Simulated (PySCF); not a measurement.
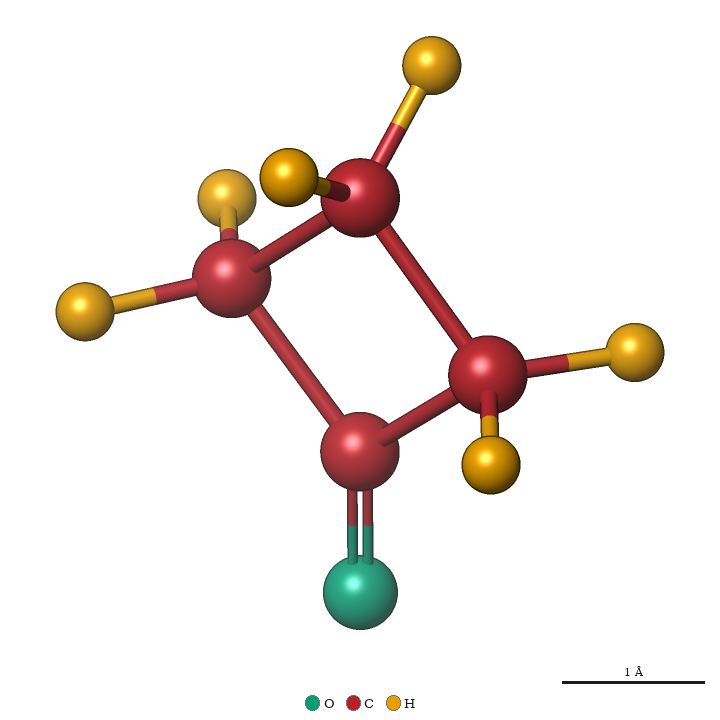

Rendered structure (ball-and-stick style). Double and triple bonds are drawn as two and three sticks.

Identify the structure.

It has 11 atoms: 4 carbon, 6 hydrogen and 1 oxygen (C4H6O). SMILES: `O=C1CCC1`. Independent rings (smallest set): 1 of 4 members. Among its groups: ketone. This geometry has C2v symmetry.

More results for the same structure follow; atom numbers are the same in all pictures, views and colours differ. The computed structure is the end point of a PBE0-D3(BJ)/def2-SVP optimisation. No frequency run is at hand to confirm it as a minimum.

Geometry

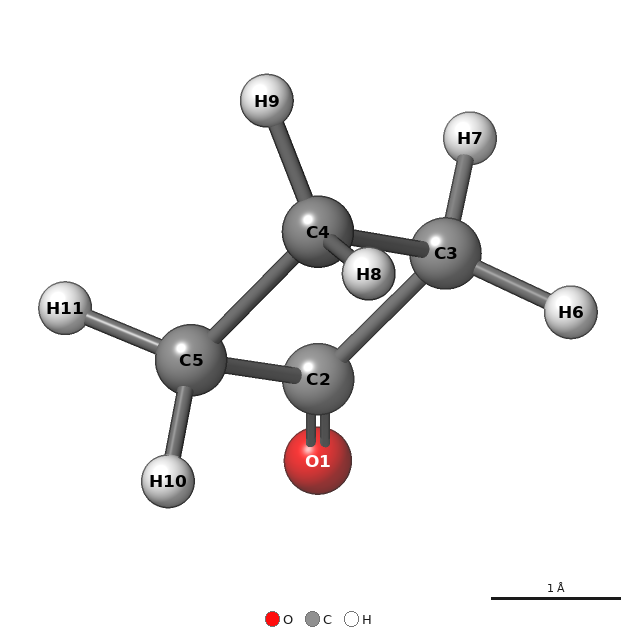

The atoms are numbered. No frequency run is at hand to confirm it as a minimum.

Give these bond angles: O1–C2–C3, C3–C2–C5, C3–C4–C5, C3–C4–H8, C2–C3–C4, C2–C3–H6, C4–C3–H6.

| angle | degrees |
| --- | --- |
| O1–C2–C3 | 133.8 |
| C3–C2–C5 | 92.4 |
| C3–C4–C5 | 90.8 |
| C3–C4–H8 | 114.3 |
| C2–C3–C4 | 88.4 |
| C2–C3–H6 | 113.4 |
| C4–C3–H6 | 116.4 |

NMR shielding

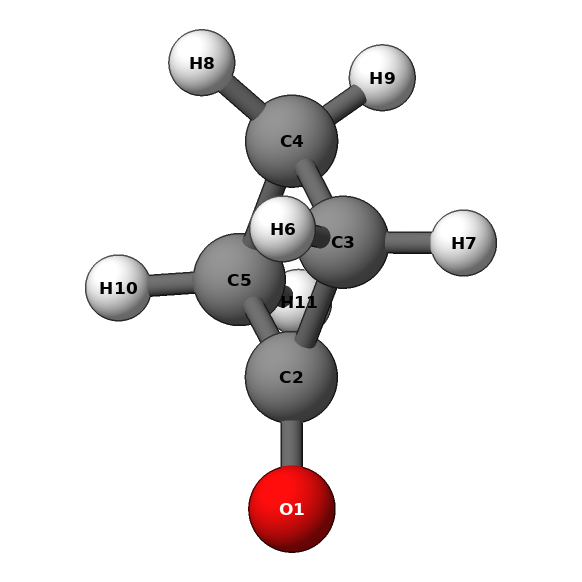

No frequency run is at hand to confirm it as a minimum. Method: GIAO PBE0/pcSseg-1 NMR shielding, non-relativistic, IEF-PCM acetone (PySCF 2.14.0). Principal shieldings σ11 ≤ σ22 ≤ σ33, span Ω = σ33 − σ11, skew κ = 3(σiso − σ22)/Ω.

Give the shielding tensors of the O atoms.

| atom | σ11 | σ22 | σ33 | σiso | Ω | κ |
| --- | --- | --- | --- | --- | --- | --- |
| O1 | −796.1 | −378.4 | 295.6 | −293.0 | 1091.7 | 0.23 |

Shieldings and span in ppm.

Polarisability

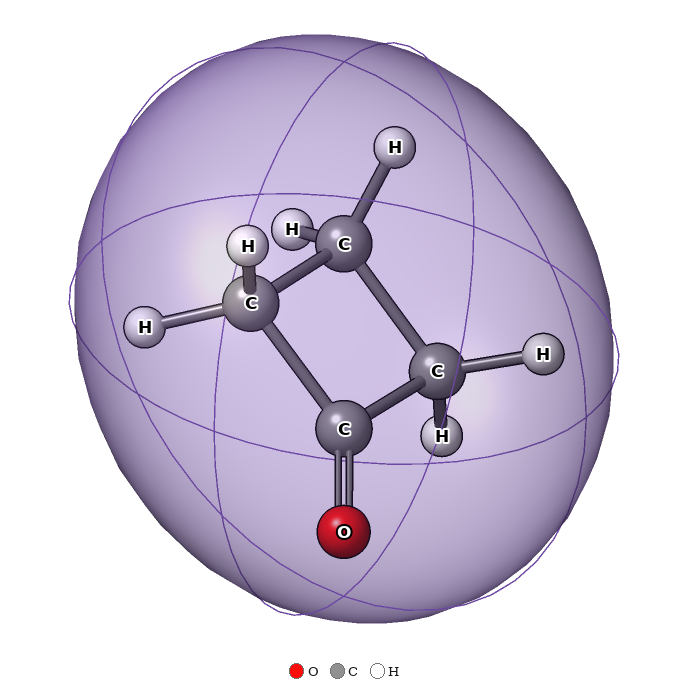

The ellipsoid shows the static dipole polarisability: its half-axes are proportional to the principal values. No frequency run is at hand to confirm it as a minimum. Level of theory: CAM-B3LYP/def2-SVPD in acetone (IEF-PCM) (PySCF 2.14.0).

Question: Give the principal values, the mean and the anisotropy.

Answer: Principal values 52.3, 66.3, 71.7 bohr³; mean 63.4 bohr³ (9.40 Å³); anisotropy 17.3 bohr³, so the longest axis is 1.37 times the shortest.

Ring current

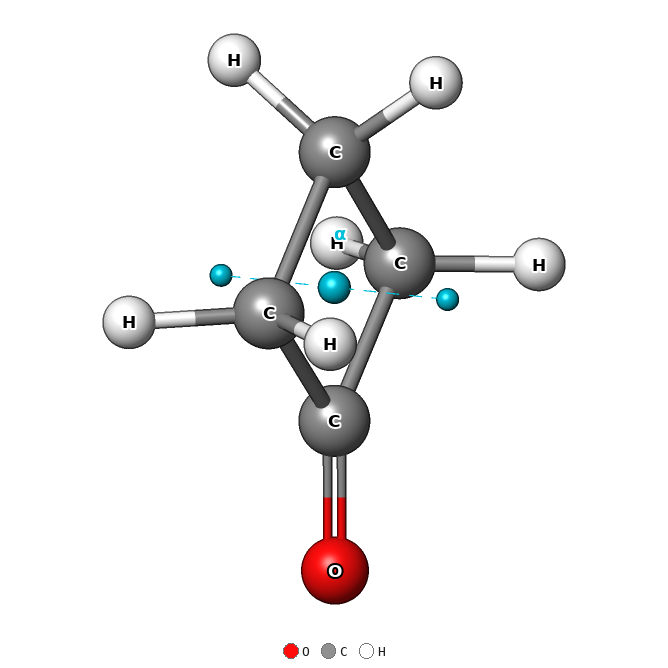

The small points mark where nucleus-independent chemical shifts (NICS) were computed: at the centre of each lettered ring and 1 Å above and below it. No frequency run is at hand to confirm it as a minimum. Properties computed with GIAO PBE0/pcSseg-1 NMR shielding, non-relativistic, IEF-PCM acetone (PySCF 2.14.0).

Give NICS(0), NICS(1) and the out-of-plane component NICS(1)zz for each ring (means of the two sides).

```
ring  members  NICS(0)  NICS(1)  NICS(1)zz
   α       C4      8.2     −0.8        0.3
```

Values in ppm.

Wall times with 11 atoms in the input: PBE0/pcSseg-1 NMR shielding, 6 s; PBE0-D3(BJ)/def2-SVP geometry optimisation, 7.5 s; TDDFT CAM-B3LYP/def2-SVPD, 10 s. They ran on one thread (processor not recorded). The times give a sense of scale, and aren't a controlled comparison.
